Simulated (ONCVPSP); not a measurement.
Run report: Fm, pseudopotential generation

System: fermium (Fm, Z = 100), core [Xe] 4f14 5d10 5f11, reference valence 6s2 6p6 6d1 7s1.75 7p0.25, valence charge 11.
Method: ONCV potential, PBEsol, scalar-relativistic, made with ONCVPSP 4.0.1.

## Summary

- outcome: generated
- cutoffs needed: 12 Ha and 15 Ha (the cutoffs at which the residual kinetic energy of the hardest occupied pseudo-wave falls to 1 and 0.1 mHa per electron)
- ghost test: no bound ghost flagged; no localised positive-energy state flagged
- largest excitation error: -354 meV (all-electron minus pseudo) for 6s2 6p5 6d1 7s2 7p0, out of 4 test configurations
- rms error of d²Exc/dni dnj: 7.33 mHa without and 6.14 mHa with the model core
- range over which the phases arctan(r R′/R) at the test radius agree within 0.05 rad (a looser test near the poles than one of phase shifts): s: up to about 4.4 Ha; p: up to about 3.6 Ha; d: up to about 4.3 Ha; f: not judged, local potential alone
- hardware: 1 CPU thread, shared host
- wall time: 8.2 s

## Remarks

An excitation error of 354 meV in its own tests makes this a poorly transferable potential. The open f shell is frozen into the core, so the potential fits one valence alone and carries no f magnetism.

## The input
```
# ATOM AND REFERENCE CONFIGURATION
# atsym  z   nc   nv     iexc    psfile
  Fm 100.00   14    5  -116133      upf
#
#   n    l    f
    1    0    2.00
    2    0    2.00
    2    1    6.00
    3    0    2.00
    3    1    6.00
    3    2   10.00
    4    0    2.00
    4    1    6.00
    4    2   10.00
    4    3   14.00
    5    0    2.00
    5    1    6.00
    5    2   10.00
    5    3   11.00
    6    0    2.00
    6    1    6.00
    6    2    1.00
    7    0    1.75
    7    1    0.25
#
# PSEUDOPOTENTIAL AND OPTIMIZATION
# lmax
    2
#
#   l,   rc,      ep,       ncon, nbas, qcut
    0    2.25    0.00    4    8    6.30
    1    2.55    0.00    4    8    5.00
    2    3.05    0.00    3    8    5.00
#
# LOCAL POTENTIAL
# lloc, lpopt,  rc(5),   dvloc0
    4    3    1.60    6.00
#
# VANDERBILT-KLEINMAN-BYLANDER PROJECTORs
# l, nproj, debl
    0    2    2.70
    1    2    2.80
    2    2    3.00
#
# MODEL CORE CHARGE
# icmod, fcfact, rcfact
    2    0.15    1.10
#
# LOG DERIVATIVE ANALYSIS
# epsh1, epsh2, depsh
   -4.00    5.00    0.02
#
# OUTPUT GRID
# rlmax, drl
    6.00    0.01
#
# TEST CONFIGURATIONS
# ncnf
    4
# nvcnf
#   n    l    f
    5
    6    0    2.00
    6    1    6.00
    6    2    1.00
    7    0    2.00
    7    1    0.00
#
    5
    6    0    2.00
    6    1    6.00
    6    2    1.00
    7    0    1.00
    7    1    0.00
#
    5
    6    0    2.00
    6    1    6.00
    6    2    1.00
    7    0    0.00
    7    1    0.00
#
    5
    6    0    2.00
    6    1    5.00
    6    2    1.00
    7    0    2.00
    7    1    0.00
#
```

Command:
```bash
oncvpsp.x < Fm.dat > Fm.out
```

## Output (extracts)
```
ONCVPSP  (Optimized Norm-Conservinng Vanderbilt PSeudopotential)
scalar-relativistic version 4.0.1

#   n    l    f        energy (Ha)
    1    0    2.00    -5.2534987E+03
    2    0    2.00    -1.0152623E+03
    2    1    6.00    -8.1388503E+02
    3    0    2.00    -2.6308269E+02
    3    1    6.00    -2.0831912E+02
    3    2   10.00    -1.6729379E+02
    4    0    2.00    -7.0284715E+01
    4    1    6.00    -5.2488542E+01
    4    2   10.00    -3.6862851E+01
    4    3   14.00    -2.1056111E+01
    5    0    2.00    -1.6306846E+01
    5    1    6.00    -1.0597179E+01
    5    2   10.00    -5.2396938E+00
    5    3   11.00    -3.7416744E-01
    6    0    2.00    -2.3830772E+00
    6    1    6.00    -1.0542354E+00
    6    2    1.00    -7.2045263E-02
    7    0    1.75    -1.9074247E-01
    7    1    0.25    -4.6963259E-02

Reference configufation results
  iterations    34
  all-electron total energy (Ha)   -3.47253102D+04

Begin loop to  construct optimized pseudo wave functions
and semi-local pseudopoentials for all angular momenta

Calculating optimized projector #   1

 for l=   0

    Fraction of norm inside rc  0.983985
    Optimizing pswf for qcut=   6.29 a_B^-1,  ecut=  19.80 Ha
    Residual kinetic energy error=  9.33D-08 Ha

    Energy error per electron        Cutoff
         Ha          eV             Ha
         0.01000     0.27211        8.34
         0.00100     0.02721       11.91
         0.00010     0.00272       14.49
         0.00001     0.00027       16.39

Calculating optimized projector #   2

 for l=   0

    Fraction of norm inside rc  0.116086
    Optimizing pswf for qcut=   6.29 a_B^-1,  ecut=  19.80 Ha
    Residual kinetic energy error=  3.52D-07 Ha

    Energy error per electron        Cutoff
         Ha          eV             Ha
         0.01000     0.27211        6.45
         0.00100     0.02721       11.47
         0.00010     0.00272       14.62
         0.00001     0.00027       16.88

Calculating optimized projector #   1

 for l=   1

    Fraction of norm inside rc  0.947433
    Optimizing pswf for qcut=   5.01 a_B^-1,  ecut=  12.54 Ha
    Residual kinetic energy error=  2.45D-07 Ha

    Energy error per electron        Cutoff
         Ha          eV             Ha
         0.01000     0.27211        5.29
         0.00100     0.02721        6.93
         0.00010     0.00272        8.27
         0.00001     0.00027        9.32

Calculating optimized projector #   2

 for l=   1

    Fraction of norm inside rc  0.032811
    Optimizing pswf for qcut=   5.01 a_B^-1,  ecut=  12.54 Ha
    Residual kinetic energy error=  9.52D-07 Ha

    Energy error per electron        Cutoff
         Ha          eV             Ha
         0.01000     0.27211        3.31
         0.00100     0.02721        5.05
         0.00010     0.00272        6.55
         0.00001     0.00027        7.81

   Wellstate for l =  2  n =  9
     eigenvalue =   2.9280
     asymptotic potential =   3.4280
     half-point radius =  4.8607

Calculating optimized projector #   1

 for l=   2

    Fraction of norm inside rc  0.567480
    Optimizing pswf for qcut=   4.99 a_B^-1,  ecut=  12.47 Ha
    Residual kinetic energy error=  1.02D-08 Ha

    Energy error per electron        Cutoff
         Ha          eV             Ha
         0.01000     0.27211        4.68
         0.00100     0.02721        6.61
         0.00010     0.00272        8.23
         0.00001     0.00027        9.57

Calculating optimized projector #   2

 for l=   2

    Fraction of norm inside rc  0.219408
    Optimizing pswf for qcut=   4.99 a_B^-1,  ecut=  12.47 Ha
    Residual kinetic energy error=  1.29D-05 Ha

    Energy error per electron        Cutoff
         Ha          eV             Ha
         0.01000     0.27211        7.10
         0.00100     0.02721        9.90
         0.00010     0.00272       11.28
         0.00001     0.00027       13.06

Construct Vanderbilt / Kleinmman-Bylander projectors

B matrix Hermiticity error, ll=   0
   1   2    2.7961E-04

  Orthonormal projector coefficients  2.3532E+00 -1.2658E+00

B matrix Hermiticity error, ll=   1
   1   2    5.8177E-05

  Orthonormal projector coefficients -1.2761E+00  5.7218E-01

B matrix Hermiticity error, ll=   2
   1   2    1.3406E-04

  Orthonormal projector coefficients  1.3026E+00  4.3707E-01

Model core correction analysis
  based on d2Exc/dn_idn_j

d2excae - all-electron derivatives

   -2.112239D-02   -1.671946D-02   -3.963421D-03   -1.305896D-03
   -5.423047D-04
   -1.671940D-02   -1.932397D-02   -8.689432D-03   -3.629345D-03
   -6.832234D-04
   -3.963377D-03   -8.689282D-03   -1.708109D-02   -1.874145D-02
   -1.176903D-02
   -1.305796D-03   -3.628788D-03   -1.873704D-02   -2.507876D-02
   -1.661796D-02
   -5.423083D-04   -6.830367D-04   -1.175522D-02   -1.660742D-02
   -3.008362D-02

d2excps - pseudofunction derivatives with no core correction

   -4.899272D-02   -3.135014D-02   -6.193816D-03   -3.236163D-03
   -1.174018D-03
   -3.135180D-02   -2.911981D-02   -1.117826D-02   -4.864499D-03
   -1.035559D-03
   -6.194030D-03   -1.117815D-02   -1.901062D-02   -2.002731D-02
   -1.194545D-02
   -3.236741D-03   -4.863805D-03   -2.002215D-02   -2.648345D-02
   -1.684941D-02
   -1.174161D-03   -1.035419D-03   -1.193084D-02   -1.683820D-02
   -3.020999D-02

rms 2nd derivative error    7.331998E-03

amplitude prefactor, scale prefactor
    0.2576    2.0626

d2excps - pseudofunction derivatives with core correction

   -4.496566D-02   -2.898928D-02   -5.709411D-03   -2.965722D-03
   -1.092021D-03
   -2.899058D-02   -2.664776D-02   -1.002809D-02   -4.376484D-03
   -9.768333D-04
   -5.709624D-03   -1.002803D-02   -1.759015D-02   -1.899645D-02
   -1.190713D-02
   -2.966031D-03   -4.375850D-03   -1.899172D-02   -2.550008D-02
   -1.682686D-02
   -1.092124D-03   -9.766530D-04   -1.189277D-02   -1.681562D-02
   -3.027582D-02

rms 2nd derivative error    6.135422E-03

Pseudoatom total energy  -39.101416

Diagnostic tests using Vanderbilt-Kleinman-Bylander pseudopotentials
  1 or more projectors used as specified by nproj input data

   l    rcore       rmatch      e in        delta e   norm test  slope test

   0   2.2634663   2.3321900  -2.3830772   0.0000020   1.0002491   1.0002326
   0   2.2634663   2.3321900  -0.1907425   0.0000010   1.0000219   1.0000170

   1   2.5511362   2.6285942  -1.0542354   0.0000005   1.0001331   1.0001319
   1   2.5511362   2.6285942  -0.0469633   0.0000007   1.0000208   1.0000176

   2   3.0526223   3.1453065  -0.0720453  -0.0000006   1.0000153   1.0000076
   2   3.0526223   3.1453065   2.9279547   0.0000023   1.0001405   1.0001405

 Testing for bound ghosts
   n   l    E NL Schr. Eq   E Basis Diag.   E Cutoff

   1   0       -2.383075       -2.383068     51.87
   2   0       -0.190741       -0.177748     51.87

   2   1       -1.054235       -1.054226     46.82
   3   1       -0.046963       -0.008092     46.82

   3   2       -0.072046       -0.070516     36.93

 Testing for highly-localized positive-energy ghosts
       l    <radius>/rc     E Basis Diag.   E Cutoff

Test configuration 0

   n   l     f        eae           eps        diff
   1   0  2.0000-5253.49871190
   2   0  2.0000-1015.26234824
   2   1  6.0000 -813.88503226
   3   0  2.0000 -263.08269050
   3   1  6.0000 -208.31911762
   3   2 10.0000 -167.29379278
   4   0  2.0000  -70.28471546
   4   1  6.0000  -52.48854164
   4   2 10.0000  -36.86285082
   4   3 14.0000  -21.05611100
   5   0  2.0000  -16.30684557
   5   1  6.0000  -10.59717874
   5   2 10.0000   -5.23969376
   5   3 11.0000   -0.37416744
   6   0  2.0000   -2.38307715   -2.38307520    1.95D-06
   6   1  6.0000   -1.05423537   -1.05423490    4.77D-07
   6   2  1.0000   -0.07204526   -0.07204590   -6.34D-07
   7   0  1.7500   -0.19074247   -0.19074150    9.67D-07
   7   1  0.2500   -0.04696326   -0.04696253    7.29D-07

    Total energies and differences
      AE_ref= -3.47253102D+04  AE_tst= -3.47253102D+04  dif=  0.00D+00
      PS_ref= -3.91014161D+01  PS_tst= -3.91014161D+01  dif= -1.49D-13
      PSP excitation error=  1.49D-13

Test configuration 1

   n   l     f        eae           eps        diff
   1   0  2.0000-5253.48191748
   2   0  2.0000-1015.24570689
   2   1  6.0000 -813.86839661
   3   0  2.0000 -263.06609027
   3   1  6.0000 -208.30251797
   3   2 10.0000 -167.27719744
   4   0  2.0000  -70.26808837
   4   1  6.0000  -52.47191359
   4   2 10.0000  -36.84622516
   4   3 14.0000  -21.03949101
   5   0  2.0000  -16.29021285
   5   1  6.0000  -10.58053768
   5   2 10.0000   -5.22304442
   5   3 11.0000   -0.35750824
   6   0  2.0000   -2.36625674   -2.36551656    7.40D-04
   6   1  6.0000   -1.03756071   -1.03710868    4.52D-04
   6   2  1.0000   -0.05969180   -0.05960332    8.85D-05
   7   0  2.0000   -0.18015463   -0.18011597    3.87D-05

    Total energies and differences
      AE_ref= -3.47253102D+04  AE_tst= -3.47253458D+04  dif= -3.56D-02
      PS_ref= -3.91014161D+01  PS_tst= -3.91369998D+01  dif= -3.56D-02
      PSP excitation error=  1.60D-05

Test configuration 2

   n   l     f        eae           eps        diff
   1   0  2.0000-5253.73011351
   2   0  2.0000-1015.49284025
   2   1  6.0000 -814.11552357
   3   0  2.0000 -263.31292321
   3   1  6.0000 -208.54934995
   3   2 10.0000 -167.52399178
   4   0  2.0000  -70.51500620
   4   1  6.0000  -52.71883167
   4   2 10.0000  -37.09312390
   4   3 14.0000  -21.28636155
   5   0  2.0000  -16.53706568
   5   1  6.0000  -10.82741457
   5   2 10.0000   -5.46991106
   5   3 11.0000   -0.60428025
   6   0  2.0000   -2.61350252   -2.61668671   -3.18D-03
   6   1  6.0000   -1.28445973   -1.28646864   -2.01D-03
   6   2  1.0000   -0.28022550   -0.28073402   -5.09D-04
   7   0  1.0000   -0.38622560   -0.38638311   -1.58D-04

    Total energies and differences
      AE_ref= -3.47253102D+04  AE_tst= -3.47250651D+04  dif=  2.45D-01
      PS_ref= -3.91014161D+01  PS_tst= -3.88561812D+01  dif=  2.45D-01
      PSP excitation error= -1.60D-04

Test configuration 3

   n   l     f        eae           eps        diff
   1   0  2.0000-5254.02072271
   2   0  2.0000-1015.78189179
   2   1  6.0000 -814.40456643
   3   0  2.0000 -263.60125000
   3   1  6.0000 -208.83766975
   3   2 10.0000 -167.81228722
   4   0  2.0000  -70.80345566
   4   1  6.0000  -53.00728543
   4   2 10.0000  -37.38155193
   4   3 14.0000  -21.57471898
   5   0  2.0000  -16.82542727
   5   1  6.0000  -11.11586147
   5   2 10.0000   -5.75845433
   5   3 11.0000   -0.89248407
   6   0  2.0000   -2.90280540   -2.91443704   -1.16D-02
   6   1  6.0000   -1.57165979   -1.57945411   -7.79D-03
   6   2  1.0000   -0.53460422   -0.53766828   -3.06D-03

    Total energies and differences
      AE_ref= -3.47253102D+04  AE_tst= -3.47245668D+04  dif=  7.43D-01
      PS_ref= -3.91014161D+01  PS_tst= -3.83567335D+01  dif=  7.45D-01
      PSP excitation error= -1.27D-03

Test configuration 4

   n   l     f        eae           eps        diff
   1   0  2.0000-5253.90237725
   2   0  2.0000-1015.65736667
   2   1  6.0000 -814.28042696
   3   0  2.0000 -263.47109771
   3   1  6.0000 -208.70751055
   3   2 10.0000 -167.68218434
   4   0  2.0000  -70.67340960
   4   1  6.0000  -52.87736407
   4   2 10.0000  -37.25157540
   4   3 14.0000  -21.44423098
   5   0  2.0000  -16.69539285
   5   1  6.0000  -10.98673885
   5   2 10.0000   -5.63035060
   5   3 11.0000   -0.75685653
   6   0  2.0000   -2.76417039   -2.80002735   -3.59D-02
   6   1  5.0000   -1.41348763   -1.43672688   -2.32D-02
   6   2  1.0000   -0.35360623   -0.35973011   -6.12D-03
   7   0  2.0000   -0.43497786   -0.43828982   -3.31D-03

    Total energies and differences
      AE_ref= -3.47253102D+04  AE_tst= -3.47241288D+04  dif=  1.18D+00
      PS_ref= -3.91014161D+01  PS_tst= -3.79070517D+01  dif=  1.19D+00
      PSP excitation error= -1.30D-02
```

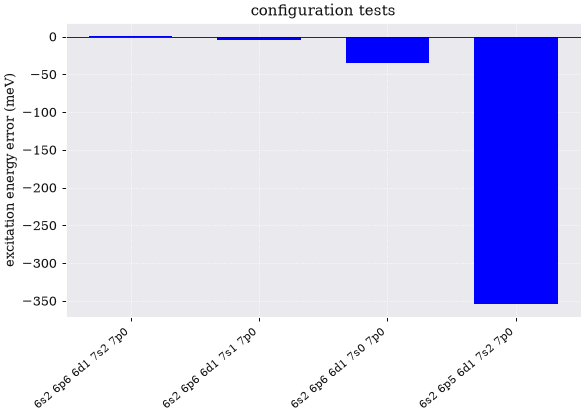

**Figure 1.** Errors, all-electron minus pseudo, of the energies of valence configurations relative to the unpolarised reference 6s2 6p6 6d1 7s1.75 7p0.25.

- Worst configuration: 6s2 6p5 6d1 7s2 7p0 (charge +1): the error is -354 meV on an all-electron energy of +32.15 eV relative to the reference, or 1.1 %.

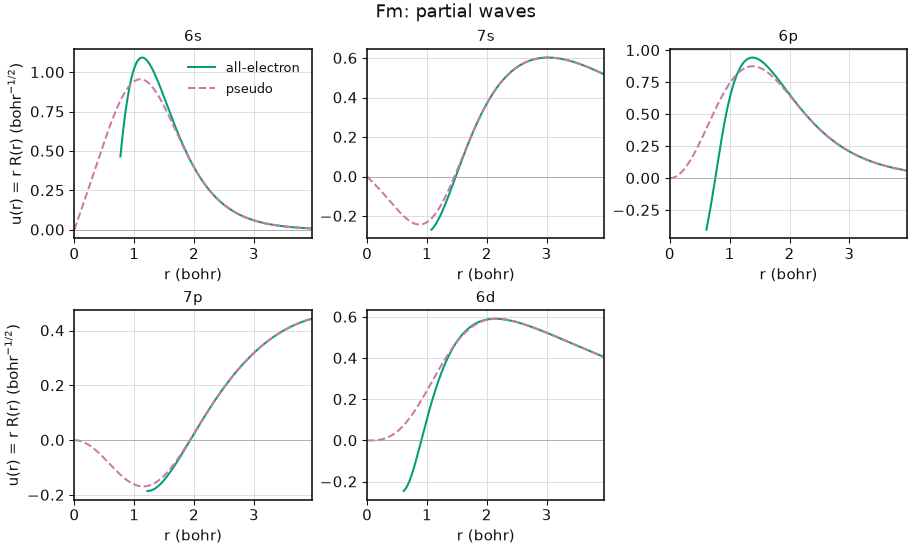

**Figure 2.** Partial waves u(r) = r R(r), all-electron (solid) and pseudo (dashed). The innermost oscillations of some all-electron curves aren't drawn. Reference configuration 6s2 6p6 6d1 7s1.75 7p0.25.

- Matching radii: 6s at 2.25 bohr; 7s at 2.25 bohr; 6p at 2.55 bohr; 7p at 2.55 bohr; 6d at 3.05 bohr. The curves merge smoothly, so the plot gives these only roughly.
- Nodes of the pseudo-waves: 6s has no node; 7s has a node at about 1.5 bohr; 6p has no node; 7p has a node at about 1.9 bohr; 6d has no node. A node in 7s and 7p is expected, since a lower shell of the same l is also in the valence and the two must stay orthogonal.
- Cutoffs needed: 12 Ha (loose) and 15 Ha (tight), as the cutoffs at which the residual kinetic energy of the hardest occupied pseudo-wave falls to 1 and 0.1 mHa per electron.

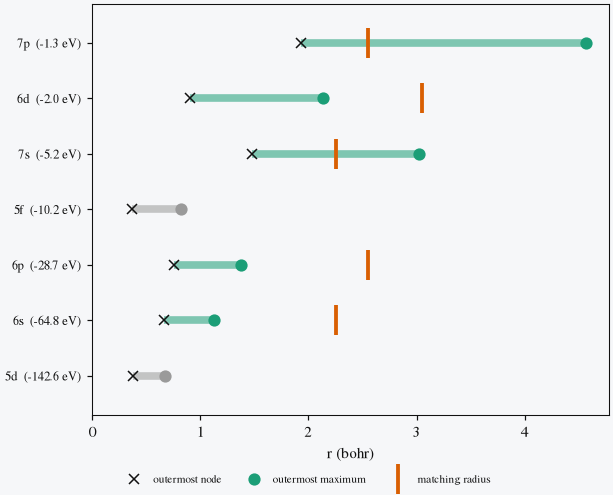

**Figure 3.** Outer shells of the all-electron reference atom: each bar runs from the outermost node (or the nucleus) to the outermost maximum of u(r); the tick is the radius chosen for the pseudo-wave. Shells without a tick have no pseudo-wave of their own. Levels, nodes and maxima are from ld1.x, scalar-relativistic.

- Radii against the shells: 6s: 2.25 bohr, outside the maximum; 6p: 2.55 bohr, outside the maximum; 7s: 2.25 bohr, between node and maximum; 6d: 3.05 bohr, outside the maximum; 7p: 2.55 bohr, between node and maximum.
